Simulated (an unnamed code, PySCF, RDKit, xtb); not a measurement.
# CH6NO3V: ranking a sample of isomers, part 2 of 2

Which of a sample of isomers of CH6NO3V is the most stable in the gas at 298.15 K, and what are its properties? The sample is small against all isomers, and the most stable one of this formula need not be in it. One structure proposed beforehand is put among the starts (marked given), to see whether the search confirms or beats it.

xtb, the unnamed code and PySCF; isolated molecules. Earlier steps stand in the parts before.

## Step 12: Free energies and the winner

Energies in kcal/mol from c781; G adds the thermal terms to the CCSD(T)/def2-SVP + MP2/def2-TZVPP - MP2/def2-SVP energy. The columns left of the relaxed level are at the tight-binding geometries.

```
label                         SMILES     spin  GFN2-xTB  HF/STO-3G  r2SCAN-D4/def2-SVP  PBE0-D4/def2-SVP  HF/def2-SVP  MP2/def2-SVP  CCSD(T)/def2-SVP + MP2/def2-TZVPP - MP2/def2-SVP     G  share at equilibrium     T1
 c781       C[N]=[V]([OH])([OH])[OH]  singlet       0.0        0.0                 0.0               0.0          0.0           0.0                                               0.0   0.0                99.7 %  0.024
c471b  [CH3][N][V]([OH])([OH])[OH] ‡  singlet       1.1        4.3                 3.4               4.0          3.6           3.8                                               3.4   3.4                 0.3 %  0.024
 c225  [CH3][O][V]([NH])([OH])[OH] ‡  singlet       7.9       -2.1                11.0               9.7          8.7          11.5                                              11.7  11.7               < 0.1 %  0.025
```

‡ marks the bonded skeleton alone, with all bonds drawn single: no Lewis structure was assigned that passes a check against the bond lengths.

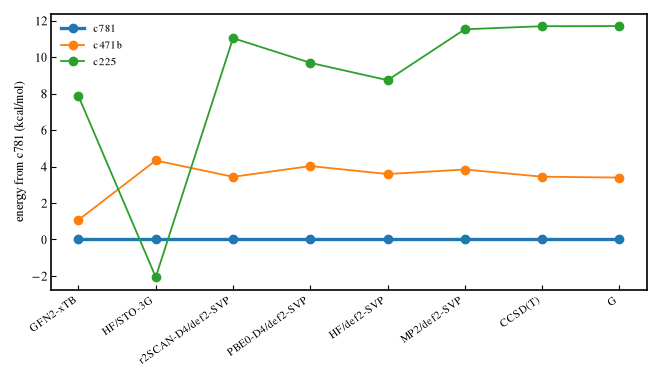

The finalists at each level, measured from c781.

Lowest found: c781, `C[N]=[V]([OH])([OH])[OH]`, a singlet. Bond lengths: C1–N2 1.411 Å, N2–V6 1.599 Å, O3–V6 1.779 Å, O4–V6 1.762 Å, O5–V6 1.762 Å, C1–H7 1.105 Å, C1–H8 1.105 Å, C1–H9 1.105 Å, O3–H10 0.968 Å, O4–H11 0.962 Å, O5–H12 0.962 Å. Some angles: C1–N2–V6 175.3°, N2–V6–O3 104.6°, N2–V6–O4 109.9°, N2–V6–O5 109.9°, O3–V6–O4 111.3°, O3–V6–O5 111.2°, O4–V6–O5 109.9°, N2–C1–H7 110.7°, N2–C1–H8 111.1°, N2–C1–H9 111.1°.

```xyz
12

C    -0.3802   -1.5892    1.3385
N    -0.2017   -0.5639    0.3854
O     1.9046    0.5796   -0.8006
O    -0.6112    0.1816   -2.2323
O    -0.4735    2.1297   -0.1105
V     0.1299    0.5772   -0.6839
H     0.5944   -1.9967    1.6617
H    -0.9758   -2.4212    0.9218
H    -0.9066   -1.2134    2.2343
H     2.2327    1.2412   -1.4263
H    -1.0491   -0.6558   -2.4138
H    -0.8416    2.2654    0.7681
```

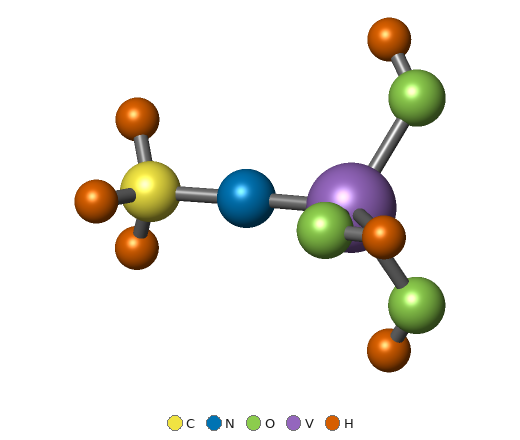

The lowest structure found, seen from a chosen angle (carbon yellow, nitrogen blue, oxygen green, vanadium purple, hydrogen orange).

## Step 13: Density, orbitals and dipole (PBE0/def2-SVPD)

Contents of input.yaml:

```yaml
basis:
  gaussian:
    orbitals: def2-SVPD
crystal:
  periodic: [false, false, false]
  atoms:
    - symbol: C
      position_ang: [-0.380198, -1.589169, 1.338517]
    - symbol: N
      position_ang: [-0.201689, -0.563929, 0.385360]
    - symbol: O
      position_ang: [1.904629, 0.579620, -0.800581]
    - symbol: O
      position_ang: [-0.611157, 0.181578, -2.232304]
    - symbol: O
      position_ang: [-0.473484, 2.129676, -0.110521]
    - symbol: V
      position_ang: [0.129942, 0.577162, -0.683916]
    - symbol: H
      position_ang: [0.594377, -1.996709, 1.661694]
    - symbol: H
      position_ang: [-0.975833, -2.421152, 0.921772]
    - symbol: H
      position_ang: [-0.906620, -1.213414, 2.234293]
    - symbol: H
      position_ang: [2.232674, 1.241249, -1.426330]
    - symbol: H
      position_ang: [-1.049141, -0.655751, -2.413777]
    - symbol: H
      position_ang: [-0.841634, 2.265371, 0.768077]
hamiltonian:
  xc: pbe0
output: {forces: true, orbitals: {seedname: orbitals}}
```

Command:

```sh
$ dft run input.yaml --threads 2 --pin off --max-ram 6090MiB --events-out events.jsonl --progress --plain --runs-dir runs
```

Standard output, cut to the lines that bear on the results:

```text
Warning: RAYON_NUM_THREADS=2 ignored (pool sized by the plan → 2); use --threads N
Functional definition: PBE0
  name "PBE0"
[...]
1903 factors; integrals over basis functions are off by at most 1.0e-3 eV
[...]
mean field -34432.56934859 eV, -1265.3735843271 hartree, gradient 4.8e-5 eV, S^2 0.000000; 0 other end points of the search recorded, 0 dependent functions left out
[...]
Atom 7 at    -0.975833    -2.421152     0.921772 Å, force     0.033785     0.061378    -0.004899 eV/Å
Atom 8 at    -0.906620    -1.213414     2.234293 Å, force     0.032508     0.008588    -0.063407 eV/Å
Atom 9 at     2.232674     1.241249    -1.426330 Å, force     0.036542    -0.081136     0.070875 eV/Å
Atom 10 at    -1.049141    -0.655751    -2.413777 Å, force     0.018242     0.082397    -0.035181 eV/Å
Atom 11 at    -0.841634     2.265371     0.768077 Å, force     0.014972     0.041041    -0.080236 eV/Å
Dipole moment:    -0.265481    -0.348990     0.338704 e Å
```

Wall time 10 s (2 threads of Arm Neoverse V1, shared host); peak memory 0.64 GiB.

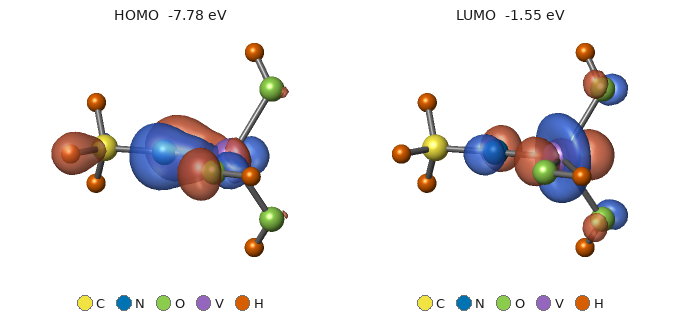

Frontier orbitals of this run, surfaces at ±0.2 Å^-3/2.

## Step 14: Electronic excitations (TD-CAM-B3LYP/def2-SVPD)

An in-house driver calls PySCF's response routines at TD-CAM-B3LYP/def2-SVPD; it has no typed input.

Standard output:

```text
coarse grid: 48232 points
cycle   1  E = -1265.5428677638  dE =  3.030e-01  |g| = 1.247e+00  |ddm| = 5.928e+00
cycle   2  E = -1264.7072688084  dE =  8.356e-01  |g| = 2.654e+00  |ddm| = 3.064e+00
cycle   3  E = -1265.6999020213  dE = -9.926e-01  |g| = 8.325e-01  |ddm| = 2.723e+00
cycle   4  E = -1265.8213530510  dE = -1.215e-01  |g| = 3.837e-01  |ddm| = 1.348e+00
cycle   5  E = -1265.8466986465  dE = -2.535e-02  |g| = 9.460e-02  |ddm| = 2.463e-01
cycle   6  E = -1265.8485166622  dE = -1.818e-03  |g| = 1.238e-02  |ddm| = 1.351e-01
cycle   7  E = -1265.8485458641  dE = -2.920e-05  |g| = 5.949e-03  |ddm| = 1.516e-02
cycle   8  E = -1265.8485522794  dE = -6.415e-06  |g| = 3.017e-03  |ddm| = 7.095e-03
final grid: 101352 points
cycle   9  E = -1265.8486008274  dE =  8.468e-06  |g| = 7.614e-03  |ddm| = 9.817e-03
cycle  10  E = -1265.8484982163  dE =  1.026e-04  |g| = 2.505e-02  |ddm| = 3.090e-02
cycle  11  E = -1265.8486099558  dE = -1.117e-04  |g| = 2.892e-03  |ddm| = 2.548e-02
cycle  12  E = -1265.8486115171  dE = -1.561e-06  |g| = 1.549e-04  |ddm| = 2.440e-03
cycle  13  E = -1265.8486115312  dE = -1.406e-08  |g| = 1.027e-04  |ddm| = 2.920e-04
cycle  14  E = -1265.8486115373  dE = -6.172e-09  |g| = 4.668e-05  |ddm| = 2.574e-04
cycle  15  E = -1265.8486115379  dE = -6.185e-10  |g| = 1.156e-05  |ddm| = 5.528e-05
converged SCF energy = -1265.8486115379

Static polarisability (au): isotropic 71.745, principal 62.291 64.854 88.090

Singlet excitations
state   eV       nm        f      main configurations
  1   3.8920    318.6   0.00019   H->L+1 0.54, H-1->L 0.40
  2   4.2564    291.3   0.00101   H->L 0.60, H-1->L+1 0.34
  3   4.2652    290.7   0.00005   H-1->L 0.54, H->L+1 0.42
  4   4.7885    258.9   0.01998   H-1->L+1 0.44, H->L 0.20, H-1->L+3 0.12
  5   5.2388    236.7   0.00029   H->L+3 0.67, H->L+7 0.13, H-1->L+5 0.09
  6   5.2489    236.2   0.00368   H->L+2 0.51, H->L+4 0.30
  7   5.3718    230.8   0.00064   H-1->L+2 0.44, H-1->L+4 0.23, H-2->L 0.16
  8   5.5083    225.1   0.00363   H->L+5 0.29, H-1->L+3 0.29, H-2->L+1 0.15

Triplet excitations (Tamm-Dancoff, eV): 3.1091 3.4992 3.5227
```

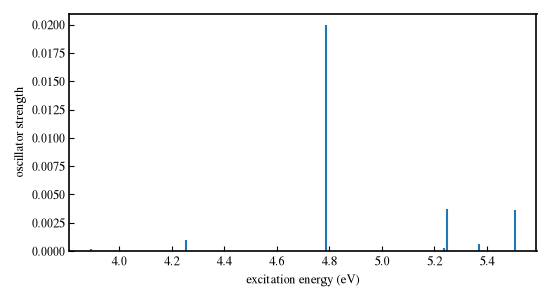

Vertical excitations as sticks.

The roots found:

```
excited state  energy (eV)  strength
            1        3.892    0.0002
            2        4.256    0.0010
            3        4.265    0.0001
            4        4.788    0.0200
            5        5.239    0.0003
            6        5.249    0.0037
            7        5.372    0.0006
            8        5.508    0.0036
```

## Step 15: NMR shieldings (GIAO PBE0/pcSseg-1)

An in-house driver calls PySCF's response routines at GIAO PBE0/pcSseg-1; it has no typed input.

Standard output:

```text
coarse grid: 48232 points
cycle   1  E = -1265.2665381818  dE =  3.921e-01  |g| = 1.268e+00  |ddm| = 3.392e+00
cycle   2  E = -1264.5367019541  dE =  7.298e-01  |g| = 2.435e+00  |ddm| = 2.064e+00
cycle   3  E = -1265.4041682695  dE = -8.675e-01  |g| = 9.209e-01  |ddm| = 1.450e+00
cycle   4  E = -1265.4994952677  dE = -9.533e-02  |g| = 6.233e-01  |ddm| = 6.715e-01
cycle   5  E = -1265.5640705473  dE = -6.458e-02  |g| = 8.995e-02  |ddm| = 3.012e-01
cycle   6  E = -1265.5654372136  dE = -1.367e-03  |g| = 3.540e-02  |ddm| = 5.106e-02
cycle   7  E = -1265.5656344292  dE = -1.972e-04  |g| = 1.110e-02  |ddm| = 1.589e-02
cycle   8  E = -1265.5656547460  dE = -2.032e-05  |g| = 3.845e-03  |ddm| = 6.594e-03
cycle   9  E = -1265.5656573197  dE = -2.574e-06  |g| = 1.185e-03  |ddm| = 2.595e-03
final grid: 101352 points
cycle  10  E = -1265.5657423678  dE =  2.560e-06  |g| = 4.097e-03  |ddm| = 2.439e-03
cycle  11  E = -1265.5656840400  dE =  5.833e-05  |g| = 1.931e-02  |ddm| = 9.554e-03
cycle  12  E = -1265.5657447936  dE = -6.075e-05  |g| = 1.584e-03  |ddm| = 7.867e-03
cycle  13  E = -1265.5657452491  dE = -4.554e-07  |g| = 1.998e-04  |ddm| = 8.743e-04
cycle  14  E = -1265.5657452573  dE = -8.237e-09  |g| = 2.716e-05  |ddm| = 1.120e-04
cycle  15  E = -1265.5657452575  dE = -1.737e-10  |g| = 7.699e-06  |ddm| = 1.910e-05
converged SCF energy = -1265.5657452575

GIAO shielding tensors (ppm)
atom      isotropic    diamagn.    paramagn.     s11        s22        s33       span
  0 C      120.938     245.861    -124.922     87.767     90.475    184.572     96.805
  1 N     -241.169     333.007    -574.176   -440.831   -439.088    156.413    597.244
  2 O      -25.905     391.559    -417.465   -489.929    180.720    231.493    721.422
  3 O        8.182     395.087    -386.906   -411.234    201.660    234.119    645.353
  4 O        8.153     395.306    -387.153   -411.363    201.698    234.123    645.487
  5 V    -1343.139    1707.019   -3050.158  -1459.130  -1420.260  -1150.027    309.103
  6 H       27.096      28.041      -0.946     25.983     26.414     28.890      2.908
  7 H       27.595      28.061      -0.466     25.952     26.789     30.045      4.094
  8 H       27.601      28.291      -0.690     25.955     26.787     30.059      4.104
  9 H       22.522      30.417      -7.895     14.534     23.930     29.101     14.567
 10 H       22.041      32.379     -10.338     15.321     25.228     25.575     10.255
 11 H       22.040      32.558     -10.518     15.317     25.227     25.575     10.257
```

Isotropic shieldings, averaged over atoms that the bond graph makes equivalent (absolute, not shifts):

```
        atoms  shielding (ppm)
           C1            120.9
           N2           -241.2
   O3, O4, O5             -3.2
           V6          -1343.1
   H7, H8, H9            27.43
H10, H11, H12            22.20
```

## Step 16: The cation at the same geometry (PBE0/def2-SVPD)

Changes to input.yaml since step 13:

```diff
@@ -30,4 +30,7 @@
       position_ang: [-0.841634, 2.265371, 0.768077]
+total_charge: 1
+magnetization:
+  spin_polarized: true
+  initial_magnetization: 1
 hamiltonian:
   xc: pbe0
-output: {forces: true, orbitals: {seedname: orbitals}}
```

Command:

```sh
$ dft run input.yaml --threads 2 --pin off --max-ram 6090MiB --events-out events.jsonl --progress --plain --runs-dir runs
```

Standard output, cut to the lines that bear on the results:

```text
Warning: RAYON_NUM_THREADS=2 ignored (pool sized by the plan → 2); use --threads N
[... 2 set-up lines as earlier in the session ...]
[...]
1793 factors; their error is unknown
[...]
mean field -34422.92957240 eV, -1265.0193290860 hartree, gradient 5.6e-6 eV, S^2 0.769691; 4 other end points of the search recorded, 0 dependent functions left out
reference -34422.92961961 eV, -1265.0193308211 hartree; 33, 32 occupied and 158, 159 virtual orbitals, 1793 factors
Total energy: -34422.92961961 eV, -1265.0193308211 hartree
```

It took 52 s on 2 threads of Arm Neoverse V1, shared host; peak memory 1.2 GiB.

Difference from the parent: 9.64 eV.

## Step 17: The anion at the same geometry (PBE0/def2-SVPD)

Contents of input.yaml:

```yaml
crystal:
  periodic: [false, false, false]
  atoms:
    - {symbol: C, position_ang: [-0.380198, -1.589169, 1.338517]}
    - {symbol: "N", position_ang: [-0.201689, -0.563929, 0.385360]}
    - {symbol: O, position_ang: [1.904629, 0.579620, -0.800581]}
    - {symbol: O, position_ang: [-0.611157, 0.181578, -2.232304]}
    - {symbol: O, position_ang: [-0.473484, 2.129676, -0.110521]}
    - {symbol: V, position_ang: [0.129942, 0.577162, -0.683916]}
    - {symbol: H, position_ang: [0.594377, -1.996709, 1.661694]}
    - {symbol: H, position_ang: [-0.975833, -2.421152, 0.921772]}
    - {symbol: H, position_ang: [-0.906620, -1.213414, 2.234293]}
    - {symbol: H, position_ang: [2.232674, 1.241249, -1.426330]}
    - {symbol: H, position_ang: [-1.049141, -0.655751, -2.413777]}
    - {symbol: H, position_ang: [-0.841634, 2.265371, 0.768077]}
basis:
  gaussian: {orbitals: def2-SVPD}
scf: {lower_state_search: "off"}
total_charge: -1
magnetization: {spin_polarized: true, initial_magnetization: 1}
hamiltonian: {xc: pbe0}
```

Command:

```sh
$ dft run input.yaml --threads 2 --pin off --max-ram 6090MiB --events-out events.jsonl --progress --plain --runs-dir runs
```

Standard output, cut to the lines that bear on the results:

```text
Warning: RAYON_NUM_THREADS=2 ignored (pool sized by the plan → 2); use --threads N
[... 2 set-up lines as earlier in the session ...]
[...]
1793 factors; their error is unknown
[...]
mean field -34432.61647828 eV, -1265.3753163110 hartree, gradient 2.1e-6 eV, S^2 0.758394; 0 other end points of the search recorded, 0 dependent functions left out
reference -34432.61653354 eV, -1265.3753183419 hartree; 34, 33 occupied and 157, 158 virtual orbitals, 1793 factors
Total energy: -34432.61653354 eV, -1265.3753183419 hartree
Checks for a lower state left out: stability, starts, cluster_reference, orbital_swaps, neighbouring_geometries, increment
```

It took 18 s on 2 threads of Arm Neoverse V1, shared host; peak memory 0.81 GiB.

Parent less the species with the added electron: 0.05 eV.

## Step 18: The triplet at the same geometry (PBE0/def2-SVPD)

Changes to input.yaml since step 17:

```diff
@@ -4,3 +4,3 @@
     - {symbol: C, position_ang: [-0.380198, -1.589169, 1.338517]}
-    - {symbol: "N", position_ang: [-0.201689, -0.563929, 0.385360]}
+    - {symbol: N, position_ang: [-0.201689, -0.563929, 0.385360]}
     - {symbol: O, position_ang: [1.904629, 0.579620, -0.800581]}
@@ -16,6 +16,8 @@
 basis:
-  gaussian: {orbitals: def2-SVPD}
-scf: {lower_state_search: "off"}
-total_charge: -1
-magnetization: {spin_polarized: true, initial_magnetization: 1}
-hamiltonian: {xc: pbe0}
+  gaussian:
+    orbitals: def2-SVPD
+magnetization:
+  spin_polarized: true
+  initial_magnetization: 2
+hamiltonian:
+  xc: {name: PBE0}
```

Command:

```sh
$ dft run input.yaml --threads 2 --pin off --max-ram 6090MiB --events-out events.jsonl --progress --plain --runs-dir runs
```

Standard output, cut to the lines that bear on the results:

```text
Warning: RAYON_NUM_THREADS=2 ignored (pool sized by the plan → 2); use --threads N
[... 2 set-up lines as earlier in the session ...]
[...]
1793 factors; their error is unknown
[...]
mean field -34429.58984993 eV, -1265.2640897708 hartree, gradient 6.0e-6 eV, S^2 2.006581; 6 other end points of the search recorded, 0 dependent functions left out
reference -34429.58989441 eV, -1265.2640914052 hartree; 34, 32 occupied and 157, 159 virtual orbitals, 1793 factors
Total energy: -34429.58989441 eV, -1265.2640914052 hartree
```

It took 55 s on 2 threads of Arm Neoverse V1, shared host; peak memory 1.2 GiB.

It lies 2.98 eV above the singlet.

## Step 19: What came out

What follows sums up all 2 parts.

```
                                           quantity                                                                                                               value
                             lowest structure found                                                                                   C[N]=[V]([OH])([OH])[OH], singlet
                                      next finalist                                                    [CH3][N][V]([OH])([OH])[OH] ‡, singlet, 3.4 kcal/mol higher in G
          share at equilibrium, among the finalists                                                                                                              99.7 %
                                             funnel  8 starts, 6 minima at GFN2-xTB from these starts (9 with those found later), 7 screening runs, 3 relaxed, 3 ranked
                     dipole moment (PBE0/def2-SVPD)                                                                                                              2.66 D
                       HOMO energy (PBE0/def2-SVPD)                                                                                                            -7.78 eV
                       LUMO energy (PBE0/def2-SVPD)                                                                                                            -1.55 eV
                     HOMO–LUMO gap (PBE0/def2-SVPD)                                                                                                             6.23 eV
         lowest excitation (TD-CAM-B3LYP/def2-SVPD)                                                                                                 3.89 eV (f = 0.000)
       strongest of the states computed, same level                                                                                                 4.79 eV (f = 0.020)
lowest triplet excitation, same level, Tamm-Dancoff                                                                                                             3.11 eV
                         vertical ionisation energy                                                                                                             9.64 eV
                         vertical electron affinity                                                                                                             0.05 eV
                      vertical triplet less singlet                                                                                                            +2.98 eV
```

In words: `C[N]=[V]([OH])([OH])[OH]` comes out lowest. The next finalist is drawn with the same bonds. GFN2-xTB, r2SCAN-D4/def2-SVP, PBE0-D4/def2-SVP, HF/def2-SVP and MP2/def2-SVP already put its bonding pattern lowest among the structures in one piece; HF/STO-3G favours the singlet [CH3][O][V]([NH])([OH])[OH] ‡. A large T1 diagnostic among the finalists warns that one reference determinant may not suffice. It concerns: the winner; the finalist [CH3][N][V]([OH])([OH])[OH] ‡ (singlet); the finalist [CH3][O][V]([NH])([OH])[OH] ‡ (singlet). The structure proposed beforehand is the winner. Lowest found is not proven lowest: the search is finite, and each finalist counts with one conformer. Only 1 drawn pattern was tried, so whole families of isomers are missing, and the result ranks this sample alone.

‡ marks the bonded skeleton alone, with all bonds drawn single: no Lewis structure was assigned that passes a check against the bond lengths.
